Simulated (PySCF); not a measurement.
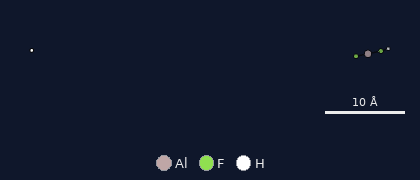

The input geometry (ball-and-stick view, seen on its broad side). Sticks mark near contacts. Bond lengths as drawn: Al–F 1.57 to 1.72 Å and F–H 0.98 Å.

Interaction-energy calculation of AlH₂F₂ (charge +3)

AlH₂F₂, charge +3, computed with MP2/def2-TZVPD interaction energy, counterpoise and uncorrected, gas phase (PySCF 2.14.0).

The run did not end well. The geometry comes from this level: PBE0-D3(BJ)/def2-TZVPD.

## Input file
```
{"job": {"kind": "inter", "xc": "MP2", "basis": "def2-TZVPD"}, "charge": 3, "multiplicity": 1, "parts": [{"atoms": "0-0", "charge": 3, "multiplicity": 1}, {"atoms": "1-2", "charge": 0, "multiplicity": 1}, {"atoms": "3-4", "charge": 0, "multiplicity": 1}]}
Al     0.861965     2.615405     7.954554
F      1.044487     3.271855     9.528609
H      1.067903     3.693288    10.414949
F      0.682145     2.014542     6.517147
H    -12.311287   -10.077973   -31.231844
```

The first line tells a small driver script what to run in PySCF; the rest is the geometry in Å.

Launch command:
```bash
OMP_NUM_THREADS=1 python <driver script> task.json out
```

## What the program printed
```
part 1, own basis, geometry of the cluster
final grid: 11896 points
cycle   1  E = -239.9920069887  dE =  1.755e+00  |g| = 1.771e-01  |ddm| = 1.810e+00
cycle   2  E = -239.9946930777  dE = -2.686e-03  |g| = 5.548e-02  |ddm| = 4.144e-02
cycle   3  E = -239.9948174889  dE = -1.244e-04  |g| = 3.458e-03  |ddm| = 9.063e-03
cycle   4  E = -239.9948185255  dE = -1.037e-06  |g| = 8.185e-05  |ddm| = 1.137e-03
cycle   5  E = -239.9948185259  dE = -4.138e-10  |g| = 4.010e-06  |ddm| = 2.073e-05
converged SCF energy = -239.9948185259

part 2, own basis, geometry of the cluster
final grid: 16976 points
cycle   1  E = -100.0271383456  dE = -2.208e-01  |g| = 4.130e-01  |ddm| = 5.895e-01
cycle   2  E = -100.0495662780  dE = -2.243e-02  |g| = 2.587e-01  |ddm| = 2.672e-01
cycle   3  E = -100.0580030668  dE = -8.437e-03  |g| = 2.479e-02  |ddm| = 8.905e-02
cycle   4  E = -100.0581697689  dE = -1.667e-04  |g| = 7.902e-03  |ddm| = 1.403e-02
cycle   5  E = -100.0581985453  dE = -2.878e-05  |g| = 1.853e-03  |ddm| = 6.819e-03
cycle   6  E = -100.0582008210  dE = -2.276e-06  |g| = 2.798e-04  |ddm| = 2.517e-03
cycle   7  E = -100.0582008729  dE = -5.189e-08  |g| = 2.123e-05  |ddm| = 5.108e-04
cycle   8  E = -100.0582008731  dE = -2.007e-10  |g| = 2.556e-06  |ddm| = 2.686e-05
converged SCF energy = -100.0582008731

part 3, own basis, geometry of the cluster
final grid: 16976 points
cycle   1  E = -99.3719554917  dE =  9.879e-03  |g| = 7.108e-01  |ddm| = 5.447e-01
cycle   2  E = -84.3504292304  dE =  1.502e+01  |g| = 2.439e+00  |ddm| = 3.400e+00
cycle   3  E = -99.3666558530  dE = -1.502e+01  |g| = 7.371e-01  |ddm| = 3.402e+00
cycle   4  E = -99.4391792112  dE = -7.252e-02  |g| = 3.873e-01  |ddm| = 1.719e-01
cycle   5  E = -98.7117668273  dE =  7.274e-01  |g| = 1.400e+00  |ddm| = 1.359e+00
cycle   6  E = -98.7314837576  dE = -1.972e-02  |g| = 1.372e+00  |ddm| = 2.616e-02
cycle   7  E = -98.6882568169  dE =  4.323e-02  |g| = 1.432e+00  |ddm| = 1.382e+00
cycle   8  E = -98.7187581840  dE = -3.050e-02  |g| = 1.390e+00  |ddm| = 4.671e-02
cycle   9  E = -98.7278200303  dE = -9.062e-03  |g| = 1.376e+00  |ddm| = 1.176e-02
cycle  10  E = -98.7287003891  dE = -8.804e-04  |g| = 1.374e+00  |ddm| = 1.382e+00
cycle  11  E = -98.6706230319  dE =  5.808e-02  |g| = 1.468e+00  |ddm| = 1.378e+00
...
cycle 153  E = -98.7313181630  dE = -4.970e-02  |g| = 1.378e+00  |ddm| = 1.644e-01
cycle 154  E = -99.2236277968  dE = -4.923e-01  |g| = 1.185e+00  |ddm| = 1.458e+00
cycle 155  E = -99.2928546271  dE = -6.923e-02  |g| = 9.722e-01  |ddm| = 1.424e-01
cycle 156  E = -99.3116494429  dE = -1.879e-02  |g| = 9.113e-01  |ddm| = 3.794e-02
cycle 157  E = -99.3675157431  dE = -5.587e-02  |g| = 7.154e-01  |ddm| = 1.063e-01
cycle 158  E = -98.7309974826  dE =  6.365e-01  |g| = 1.374e+00  |ddm| = 1.405e+00
cycle 159  E = -98.7089930371  dE =  2.200e-02  |g| = 1.415e+00  |ddm| = 6.837e-02
cycle 160  E = -98.7288454161  dE = -1.985e-02  |g| = 1.388e+00  |ddm| = 1.238e-01
not converged; second-order solver
second-order solver failed: KeyError
SCF not converged, last energy = -98.7288454161

part 1, own basis, relaxed alone: E = -239.9948185259 (as before)

part 2, own basis, relaxed alone
final grid: 16976 points
cycle   1  E = -100.0370458028  dE = -1.656e-01  |g| = 4.009e-01  |ddm| = 6.030e-01
cycle   2  E = -100.0578325899  dE = -2.079e-02  |g| = 2.338e-01  |ddm| = 2.534e-01
cycle   3  E = -100.0645968370  dE = -6.764e-03  |g| = 2.358e-02  |ddm| = 8.101e-02
cycle   4  E = -100.0647147513  dE = -1.179e-04  |g| = 6.219e-03  |ddm| = 1.255e-02
cycle   5  E = -100.0647305899  dE = -1.584e-05  |g| = 1.464e-03  |ddm| = 5.140e-03
cycle   6  E = -100.0647318735  dE = -1.284e-06  |g| = 2.296e-04  |ddm| = 1.856e-03
cycle   7  E = -100.0647319081  dE = -3.458e-08  |g| = 1.959e-05  |ddm| = 4.222e-04
cycle   8  E = -100.0647319083  dE = -1.848e-10  |g| = 2.363e-06  |ddm| = 2.496e-05
converged SCF energy = -100.0647319083

part 3, own basis, relaxed alone: E = -100.0647319083 (as before)
```

## What the run reported

| quantity | value |
| --- | --- |
| outcome | not converged |
| hardware | 1 CPU thread, shared host |
| wall time | 1.4 s |
| peak memory | 0.29 GiB |

The run did not converge. At least one of its steps failed, so the values that rest on that step are not results. Checks after the run noted: the SCF of a part did not converge.

Hardware: one thread of Arm Neoverse N1. The machine was shared with other jobs.
